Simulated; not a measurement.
## Geometry relaxation, with input and output: W₄Te₈O (part 1 of 4)

W₄Te₈O (slab, 13 atoms in the cell), computed with DFT PBE+D3(BJ), scalar-relativistic, plane waves, PAW, PAW set soft_1, spin-polarised.

The input holds or restrains some coordinates. Forces given for the steps count only the free coordinates. Figures and captions count atoms from 1; the log counts them from 0 in places.

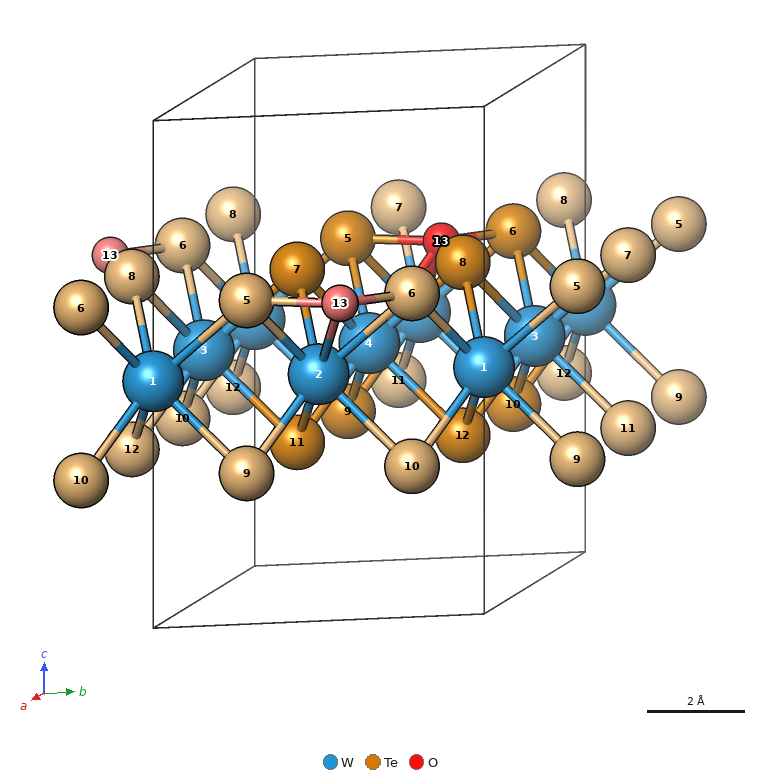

The input geometry (ball-and-stick view of the cell of the calculation, with the vacuum cut short, seen slightly off an axis; neighbours outside the cell are drawn fainter; atoms are numbered from 1 in the order of the input). An atom can appear more than once, as a periodic image.

### Input
```yaml
crystal:
  lattice:
    - [7.0196749676, 0.0, 0.0]
    - [-3.5098374838, 6.0792168482, 0.0]
    - [0.0, 0.0, 19.1482052544]
  atoms:
    - { symbol: W, position: [0.0, 0.0, 0.3041591914] }
    - { symbol: W, position: [0.0, 0.5, 0.3041591914] }
    - { symbol: W, position: [0.5, 0.0, 0.3041591914] }
    - { symbol: W, position: [0.5, 0.5, 0.3041591914] }
    - { symbol: Te, position: [0.1666666667, 0.3333333333, 0.3994215203] }
    - { symbol: Te, position: [0.1666666667, 0.8333333333, 0.3994215203] }
    - { symbol: Te, position: [0.6666666667, 0.3333333333, 0.3994215203] }
    - { symbol: Te, position: [0.6666666667, 0.8333333333, 0.3994215203] }
    - { symbol: Te, position: [0.1666666667, 0.3333333333, 0.2088968625] }
    - { symbol: Te, position: [0.1666666667, 0.8333333333, 0.2088968625] }
    - { symbol: Te, position: [0.6666666667, 0.3333333333, 0.2088968625] }
    - { symbol: Te, position: [0.6666666667, 0.8333333333, 0.2088968625] }
    - { symbol: O, position: [0.3333333333, 0.6666666667, 0.4024390882], spin: 2.0 }
basis:
  ecutwfc: 420
kpoints:
  mp_grid: { grid: [6, 6, 1] }
hamiltonian:
  xc: pbe
  pseudopotentials: { kind: paw, paw: { folder: soft_1 } }
  dispersion: d3bj
scf:
  occupations: { method: gaussian, width: 0.05 }
output:
  forces: true
  eigenvalues: true
  populations: true
  write_density: true
  write_potential: true
  elf: true
  volumetric_format: npy
magnetization:
  spin_polarized: true
relax:
  adjacent_minimum: "off"
  f_tol: 0.025
  max_steps: 16
  constraints:
    - { sites: [0, 1, 2, 3, 4, 5, 6, 7, 8, 9, 10, 11] }
    - { sites: [12], fix: xy }
efield:
  axis: 3
  dipole_correction: true
  ramp_width: 0.04
```

Run as:
```bash
dft run input.yaml --threads 4 --pin off --max-ram 12288MiB --backend cpu --events-out ev --progress --plain --runs-dir out
```

### Output
```
Engine: dft, x86_64-unknown-linux-gnu
Pseudopotentials: kind: paw
Pseudopotential: W, paw, valence charge 14, recommended cutoff 420 eV (normal), [file]
Pseudopotential: Te, paw, valence charge 16, recommended cutoff 420 eV (normal), [file]
Pseudopotential: O, paw, valence charge 6, recommended cutoff 420 eV (normal), [file]
Functional definition: PBE
  parameter kappa = 0.804
  parameter beta = 0.06672455060314922
  exchange = pbe_x(kappa = kappa, mu = beta*pi^2/3)
  correlation = pbe_c(beta = beta)
Crystal: 13 atoms, lattice volume = 817.133 Å³
Basis set: ecut = 420 eV, 15909 PW (Γ), exchange–correlation on 96×96×256 points (8 copies of the dense FFT grid, shifted against one another)
Bands: 116, of which v1, the nominal top of the filled ones, is band 95 counted from 1 (94 counted from 0)
Symmetry: 6 space group operations
k-points: 7 of 36 (time reversal used)
Non-local potential: W, projectors of the file, l = 0: 3, l = 1: 2, l = 2: 2, l = 3: 1
Non-local potential: Te, projectors of the file, l = 0: 2, l = 1: 2, l = 2: 2, l = 3: 1
Non-local potential: O, projectors of the file, l = 0: 2, l = 1: 2, l = 2: 1
PAW form: soft (Blöchl's): semilocal exchange-correlation on the pseudo side does not see the compensation charge
PAW one-centre angular grid: W, 590 points (default); XC on 64 Gauss nodes
PAW one-centre angular grid: Te, 590 points (default); XC on 64 Gauss nodes
PAW one-centre angular grid: O, 110 points (default); XC on 64 Gauss nodes
Initial density: superposition of atomic densities (neutral atoms: chi_scale 0, normalization atom)
Starting moments: Σ|m| = 2 μB on 1 of 13 sites
Initial wavefunctions: pseudopotential atomic-orbital guess
Functional: x = pbe(κ = 0.804, μ = 0.2195149727645171), c = pbe(β = 0.06672455060314922)
SCF iter   1: F=—  HF=-97950.004086 eV  |F-HF|=—  |Δ(HF+E_count)|=         —  Δρ=1.81e-2 (↑1.38e-2 ↓1.81e-2)  dr2=1.30e1  dr2_m=1.08e0  M=1.819 μB ∫|m|=1.880 μB  β_m=1.00  ethr=3.10e-3  p=0.000 e·Å  D=1.61e-6 V/Å  ΔV_dip=-0.00 eV  dr2_dipole=7.70e-2  V_vac-E_F(+/−)=5.61/5.61 eV  ⟨swp⟩=8.1  Hψ=7128  notcnv=0  defer=9
Mixer restart at iter 1: flushing history
efield: sawtooth ramp at fractional position 0.7857 (placed from the atoms, in the widest stretch of the axis that holds none; the zero of the levels goes with the place), width 0.0400; the density the first Hamiltonian is built on has a dipole p = 0.000 e·Å; the dipole correction subtracts the counter field D = 1.61e-6 V/Å, which shifts the + side's vacuum level by -0.00 eV against the − side's; the planar-averaged density in the ramp window peaks in size at 2.5e-6 e/Å³
preconditioner: auto → Resta (q_TF=auto, 2.139 Å⁻¹)  ε∞=3.1  [insulator: Δε(μ)=0.076 eV  Ē_g=7.800 eV  σ=0.050 eV  W_gap=0.60  n_scr=138 (ndim 8)  ℏωp=11.3 eV  f_vac=0.604  D(μ)=6.34/eV (n_scr^D=24)  ε∞_Penn≈3.1  vacuum switching on, ρ_ref=4.4e-3 e/Å³]
spin=Collinear: Resta preconditioning applied to the charge; magnetization (m = ρ↑ − ρ↓) channel mixes plain (no charge-response kernel on spin).
SCF iter   2: F=—  HF=-97949.563405 eV  |F-HF|=—  |Δ(HF+E_count)|=   4.41e-1  Δρ=1.16e-2 (↑6.94e-3 ↓1.16e-2)  dr2=2.39e0  dr2_m=1.41e-1  M=1.257 μB ∫|m|=1.394 μB  β_m=0.36  ethr=3.10e-3  p=0.082 e·Å  D=1.82e-2 V/Å  ΔV_dip=-0.35 eV  dr2_dipole=4.03e-2  V_vac-E_F(+/−)=4.63/4.97 eV  ⟨swp⟩=3.0  Hψ=2539  notcnv=0  defer=181
preconditioner: auto → LDOS  [metal: Δε(μ)=0.029 eV  Ē_g=7.859 eV  σ=0.050 eV  W_gap=0.31  n_scr=138 (ndim 8)  ℏωp=11.3 eV  f_vac=0.603  D(μ)=5.59/eV (n_scr^D=24)]
spin=Collinear: LDOS preconditioning applied to the charge; magnetization (m = ρ↑ − ρ↓) channel mixes plain (no charge-response kernel on spin).
density mixer auto → msr1: a metal under ldos (density of states about μ 0.61 of a free-electron gas's, 138 screened modes)
SCF iter   3: F=—  HF=-97950.313911 eV  |F-HF|=—  |Δ(HF+E_count)|=   7.51e-1  Δρ=7.35e-3 (↑4.95e-3 ↓7.35e-3)  dr2=7.33e-1  dr2_m=1.21e-1  M=1.117 μB ∫|m|=1.246 μB  β_m=0.57  ethr=1.26e-3  p=0.040 e·Å  D=8.89e-3 V/Å  ΔV_dip=-0.17 eV  dr2_dipole=1.17e-2  V_vac-E_F(+/−)=4.39/4.56 eV  ⟨swp⟩=2.2  Hψ=2346  notcnv=0  defer=181
SCF iter   4: F=—  HF=-97951.008624 eV  |F-HF|=—  |Δ(HF+E_count)|=   6.95e-1  Δρ=4.00e-3 (↑4.00e-3 ↓2.41e-3)  dr2=6.11e-2  dr2_m=6.49e-2  M=0.775 μB ∫|m|=0.891 μB  β_m=0.73  ethr=3.86e-4  p=0.020 e·Å  D=4.41e-3 V/Å  ΔV_dip=-0.08 eV  dr2_dipole=1.17e-3  V_vac-E_F(+/−)=4.31/4.40 eV  ⟨swp⟩=3.0  Hψ=2775  notcnv=0  defer=184
SCF iter   5: F=—  HF=-97951.066684 eV  |F-HF|=—  |Δ(HF+E_count)|=         —  Δρ=2.09e-3 (↑2.09e-3 ↓1.55e-3)  dr2=2.69e-2  dr2_m=2.23e-2  M=0.370 μB ∫|m|=0.507 μB  β_m=0.73  ethr=3.22e-5  p=-0.007 e·Å  D=-1.58e-3 V/Å  ΔV_dip=0.03 eV  dr2_dipole=3.28e-4  V_vac-E_F(+/−)=4.28/4.25 eV  ⟨swp⟩=2.7  Hψ=3096  notcnv=0  defer=179
SCF iter   6: F=—  HF=-97951.070024 eV  |F-HF|=—  |Δ(HF+E_count)|=   3.34e-3  Δρ=7.65e-4 (↑6.82e-4 ↓7.65e-4)  dr2=4.02e-3  dr2_m=3.06e-3  M=0.236 μB ∫|m|=0.342 μB  β_m=0.86  ethr=1.41e-5  p=0.003 e·Å  D=6.00e-4 V/Å  ΔV_dip=-0.01 eV  dr2_dipole=1.68e-5  V_vac-E_F(+/−)=4.29/4.31 eV  ⟨swp⟩=2.5  Hψ=2493  notcnv=0  defer=179
SCF iter   7: F=—  HF=-97951.074356 eV  |F-HF|=—  |Δ(HF+E_count)|=   4.33e-3  Δρ=4.10e-4 (↑4.06e-4 ↓4.10e-4)  dr2=2.24e-3  dr2_m=9.53e-4  M=0.141 μB ∫|m|=0.211 μB  β_m=0.85  ethr=2.11e-6  p=0.001 e·Å  D=1.82e-4 V/Å  ΔV_dip=-0.00 eV  dr2_dipole=4.23e-5  V_vac-E_F(+/−)=4.31/4.31 eV  ⟨swp⟩=2.6  Hψ=2923  notcnv=0  defer=179
SCF iter   8: F=—  HF=-97951.075342 eV  |F-HF|=—  |Δ(HF+E_count)|=   9.86e-4  Δρ=2.36e-4 (↑2.36e-4 ↓2.30e-4)  dr2=1.01e-3  dr2_m=3.53e-4  M=0.091 μB ∫|m|=0.140 μB  β_m=0.86  ethr=1.18e-6  p=0.008 e·Å  D=1.68e-3 V/Å  ΔV_dip=-0.03 eV  dr2_dipole=1.95e-4  V_vac-E_F(+/−)=4.30/4.33 eV  ⟨swp⟩=2.6  Hψ=2922  notcnv=0  defer=179
SCF iter   9: F=—  HF=-97951.075856 eV  |F-HF|=—  |Δ(HF+E_count)|=   5.14e-4  Δρ=1.39e-4 (↑1.35e-4 ↓1.39e-4)  dr2=4.11e-4  dr2_m=1.23e-4  M=0.054 μB ∫|m|=0.085 μB  β_m=0.88  ethr=5.32e-7  p=0.000 e·Å  D=1.86e-5 V/Å  ΔV_dip=-0.00 eV  dr2_dipole=1.21e-4  V_vac-E_F(+/−)=4.31/4.31 eV  ⟨swp⟩=2.6  Hψ=2859  notcnv=0  defer=179
SCF iter  10: F=—  HF=-97951.076045 eV  |F-HF|=—  |Δ(HF+E_count)|=   1.89e-4  Δρ=9.54e-5 (↑6.55e-5 ↓9.54e-5)  dr2=1.41e-4  dr2_m=3.87e-5  M=0.031 μB ∫|m|=0.049 μB  β_m=0.84  ethr=2.16e-7  p=0.002 e·Å  D=4.51e-4 V/Å  ΔV_dip=-0.01 eV  dr2_dipole=5.98e-7  V_vac-E_F(+/−)=4.31/4.32 eV  ⟨swp⟩=2.1  Hψ=2846  notcnv=0  defer=179
SCF iter  11: F=—  HF=-97951.076114 eV  |F-HF|=—  |Δ(HF+E_count)|=   6.96e-5  Δρ=5.29e-5 (↑5.29e-5 ↓4.85e-5)  dr2=5.46e-5  dr2_m=1.36e-5  M=0.017 μB ∫|m|=0.028 μB  β_m=0.75  ethr=7.44e-8  p=0.003 e·Å  D=6.95e-4 V/Å  ΔV_dip=-0.01 eV  dr2_dipole=5.31e-7  V_vac-E_F(+/−)=4.30/4.32 eV  ⟨swp⟩=2.6  Hψ=2934  notcnv=0  defer=179
SCF iter  12: F=—  HF=-97951.076139 eV  |F-HF|=—  |Δ(HF+E_count)|=   2.50e-5  Δρ=1.67e-5 (↑1.67e-5 ↓1.57e-5)  dr2=3.48e-6  dr2_m=1.58e-6  M=0.004 μB ∫|m|=0.008 μB  β_m=0.75  ethr=2.87e-8  p=0.003 e·Å  D=6.12e-4 V/Å  ΔV_dip=-0.01 eV  dr2_dipole=2.42e-7  V_vac-E_F(+/−)=4.31/4.32 eV  ⟨swp⟩=3.0  Hψ=3160  notcnv=0  defer=179
SCF iter  13: F=—  HF=-97951.076144 eV  |F-HF|=—  |Δ(HF+E_count)|=   5.03e-6  Δρ=6.65e-6 (↑4.95e-6 ↓6.65e-6)  dr2=1.22e-6  dr2_m=1.83e-7  M=0.000 μB ∫|m|=0.002 μB  β_m=0.75  ethr=1.83e-9  p=0.003 e·Å  D=6.55e-4 V/Å  ΔV_dip=-0.01 eV  dr2_dipole=5.12e-8  V_vac-E_F(+/−)=4.30/4.32 eV  ⟨swp⟩=3.0  Hψ=3308  notcnv=0  defer=179
SCF iter  14: F=—  HF=-97951.076145 eV  |F-HF|=—  |Δ(HF+E_count)|=   6.36e-7  Δρ=3.57e-6 (↑3.46e-6 ↓3.57e-6)  dr2=8.47e-8  dr2_m=8.35e-8  M=-0.000 μB ∫|m|=0.001 μB  β_m=0.84  ethr=6.45e-10  p=0.003 e·Å  D=6.51e-4 V/Å  ΔV_dip=-0.01 eV  dr2_dipole=1.74e-9  V_vac-E_F(+/−)=4.30/4.32 eV  ⟨swp⟩=19.7  Hψ=15854  notcnv=0
SCF iter  15: F=-97951.076145 eV  HF=-97951.076145 eV  |F-HF|=1.76e-8  |Δ(HF+E_count)|=   2.36e-7  Δρ=1.82e-6 (↑1.58e-6 ↓1.82e-6)  dr2=3.32e-8  dr2_m=1.53e-8  M=-0.000 μB ∫|m|=0.001 μB  ethr=4.46e-11  p=0.003 e·Å  D=6.52e-4 V/Å  ΔV_dip=-0.01 eV  dr2_dipole=5.88e-10  V_vac-E_F(+/−)=4.30/4.32 eV  ⟨swp⟩=12.0  Hψ=11245  notcnv=0
WARN: the starting moments were not kept: the SCF closed with an absolute magnetisation of 6.2e-4 μB, where they sum to 2 μB in size (1 site). That is at most 0.1 of that sum. Measured as dr2_m measures the in/out step, that magnetisation stands 1.2e-8 eV from none, at or under the dr2_threshold of 1.6e-5 eV: it is no larger than a step whose dr2_m would equal this threshold. The system may hold no moment; this SCF shows only that its start led to no more than that. To try another start: raise the starting moments (crystal.atoms[].spin, magnetization.per_species, magnetization.initial_magnetization, or on a non-collinear deck that types none of these the spinor_matrix: blocks that start its atoms; where the total moment is fixed, keep their sum and leave initial_magnetization as it is; typed ones take the place of any that the run laid by itself, positive ones on a crystal's lanthanoids without a Hubbard term where scf.initial_density.shell_occupations: [] is typed) or, if the notice of its spin-set hold's release reads "site moments contracting" or "site moments show no strong build", lengthen the hold (scf.mixing.spin_hold: { on: { confirm: 4 } }). Each may lead to a state that holds a moment. A second SCF, from the converged charge density, with the starting moments and any scf.initial_density.shell_occupations laid on it anew, would have followed, and was not run: the deck does not ask for one (magnetization.retry_lost_moments is false, the default). To let it run, set magnetization.retry_lost_moments: true and run the deck again, where that key's refused combinations let it; where memory then withholds it, that run's warning says so.
SCF 1 converged in 15 iterations: F = -97951.076145 eV  dr2 = 3.32e-8
  greatest PAW one-centre occupation: 0.999 electrons in one spin orbital (limit 2), on the W atom at site 0 (counted from 0), in its partial waves of l = 0
relax step   1: F+E_penalty+E_count = -97951.07614509 eV  Δ(F+E_penalty+E_count) = +0.000e0 eV  max|allowed force component| = 1.739e0 eV/Å  Δτ_max = 0.0000 Å  (15 SCF iters, dr2 threshold 1.56e-5 eV, accepted)
Initial density: handed on by an earlier stage of this run
Starting moments: Σ|m| = 2 μB on 1 of 13 sites; this step starts from the density that it was given
Initial wavefunctions: those handed on with the density
iter 1 solved again at ethr=9.86e-5 eV; its pass at ethr=3.10e-3 eV (dr2=1.87e-1 eV) is discarded
```

Cost: the PBE+D3(BJ) relaxation behind this (13 atoms in its input) needed 5.7 min (wall time) on 4 threads of Intel Xeon 6975P-C (Granite Rapids), with a peak memory of 2.6 GiB. The host was shared, so the time is rough. The program was a development build.
